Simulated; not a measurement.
**Cl3HNV: ladder of methods at one geometry**

The task is a ladder of methods at one geometry, for Cl3HNV.

All numbers are computed with an electronic-structure code through its Python package. The levels of theory stand in the script.

### 1 The system

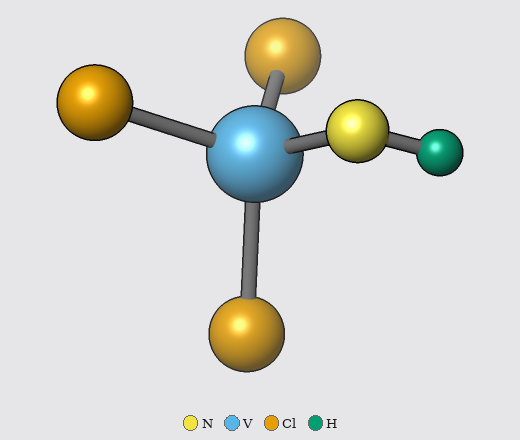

The starting structure, viewed from a chosen angle; nitrogen yellow, vanadium blue, chlorine amber, hydrogen teal.

The script holds or builds the structure itself.

### 2 The code

Contents of run_methods.py:

```python
"""One geometry of Cl3HNV, method by method."""

from pathlib import Path

import dft as az
import numpy as np

system = (
    az.Crystal.molecule()
    .atom("N", (-0.4405, 0.3814, 1.4061))
    .atom("V", (0.211, -0.1884, -0.1975))
    .atom("Cl", (2.0135, -1.5699, 0.2289))
    .atom("Cl", (-1.3437, -1.3826, -1.3595))
    .atom("Cl", (0.9077, 1.6269, -1.5102))
    .atom("H", (-1.3058, 1.0686, 1.3861))
)

calculation = system.calculation().basis(gaussian="def2-SVP")

print("functional    E (Ha)        dipole (D)   HOMO (eV)  LUMO (eV)")
for name in ["r2scan0", "lda", "revpbe", "cam_b3lyp"]:
    rep = calculation.functional(name).forces().orbitals().run(threads=1, backend="cpu", runs_dir="runs").report
    lines = Path(rep["orbitals_path"]).read_text().splitlines()
    field_of = lambda key: [line.split("=")[1].strip() for line in lines if line.startswith(key)]
    orbitals = [(27.211386 * float(e), s, float(n)) for e, s, n in zip(field_of("Ene="), field_of("Spin="), field_of("Occup="))]
    homo = max(e for e, _, n in orbitals if n > 0.5)
    lumo = min(e for e, _, n in orbitals if n < 0.5)
    dipole = 4.803205 * np.linalg.norm(rep["charge_distribution"]["dipole_moment_e_ang"])
    print(f"{name:10s} {rep['free_energy_ev'] / 27.211386246:14.6f} {dipole:9.3f} {homo:11.3f} {lumo:10.3f}")
```

### 3 What the engine is handed

The package turns the script's settings into the engine's input (first run):

```yaml
crystal:
  periodic: [false, false, false]
  atoms:
    - { symbol: "N", position_ang: [-0.4405, 0.3814, 1.4061] }
    - { symbol: V, position_ang: [0.211, -0.1884, -0.1975] }
    - { symbol: Cl, position_ang: [2.0135, -1.5699, 0.2289] }
    - { symbol: Cl, position_ang: [-1.3437, -1.3826, -1.3595] }
    - { symbol: Cl, position_ang: [0.9077, 1.6269, -1.5102] }
    - { symbol: H, position_ang: [-1.3058, 1.0686, 1.3861] }
basis:
  gaussian:
    orbitals: def2-SVP
hamiltonian:
  xc: r2scan0
output:
  orbitals: {}
  forces: true
```

### 4 Running it

Launch:

```sh
python run_methods.py
```

Log:

```text
functional    E (Ha)        dipole (D)   HOMO (eV)  LUMO (eV)
r2scan0      -2379.236417     2.185      -9.055     -5.220
lda          -2372.458447     1.680      -7.354     -5.736
revpbe       -2379.139513     1.703      -7.250     -5.619
cam_b3lyp    -2379.471766     2.204     -10.035     -3.999
```

It took 16 s on 1 thread of AMD EPYC 9R45 (Zen 5), shared host; peak memory 0.38 GiB.

### 5 What changed from run to run

The engine's inputs for the other runs:

Run 2, against run 1:

```diff
@@ -14 +14 @@
-  xc: r2scan0
+  xc: lda
```

Run 3, against run 1:

```diff
@@ -14 +14 @@
-  xc: r2scan0
+  xc: revpbe
```

Run 4, against run 1:

```diff
@@ -14 +14 @@
-  xc: r2scan0
+  xc: cam_b3lyp
```

Lines on the test bed's own set-up are left out of the output.

### 6 The engine's runs

From the records of these 4 runs:

```
run  functional  energy (eV)  SCF cycles  CPU time (s)
  1     r2scan0  -64742.3211          12           6.7
  2         lda  -64557.8831          19           1.8
  3      revpbe  -64739.6842          17           2.8
  4   cam_b3lyp  -64748.7253          12           4.6
```

Totals under unlike functionals or potentials can't be compared directly.

The fields below are those of run 1.

### 7 The molecule's orbitals and density

Orbitals, density, ELF and potential are computed afterwards from the orbital file.

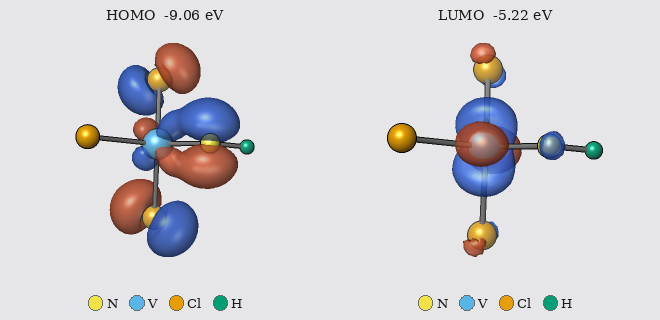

Frontier orbitals at r2SCAN0/def2-SVP; each surface holds 70 % of the orbital's density, blue and red mark the sign.

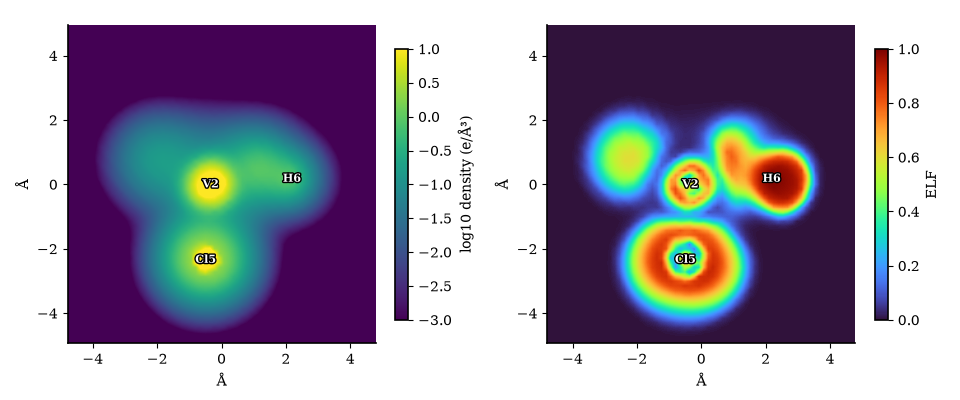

Density (left) and ELF (right) in a plane through or near 3 of the atoms.

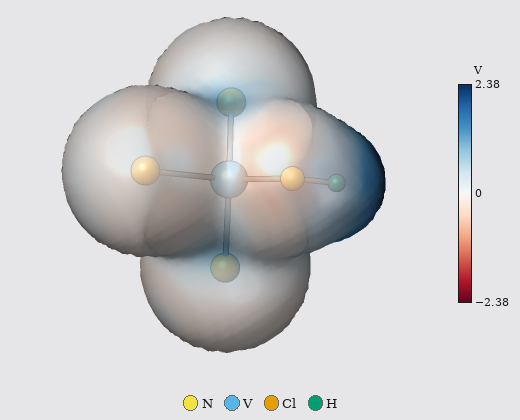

Electrostatic potential on the surface of density 0.002 e/bohr³; red is low, blue high. It runs from -0.60 V near N1 to 2.38 V near H6.

### 8 Summary of results

```
                                          quantity    value
                                     runs compared        4
HOMO-LUMO gap of the mean field (r2SCAN0/def2-SVP)  3.84 eV
```

In words: All 4 runs converged (12 to 19 cycles). What to keep in mind:
- The geometry is a force-field or estimated start, not a minimum of this method, and the basis set is short of its limit. A lower total doesn't mark the better method: functionals have no common bound, and MP2 and coupled cluster aren't variational.
- Levels such as HOMO and LUMO are orbital energies: with these approximate functionals they aren't the ionisation energy and electron affinity, and their gap isn't the fundamental gap.
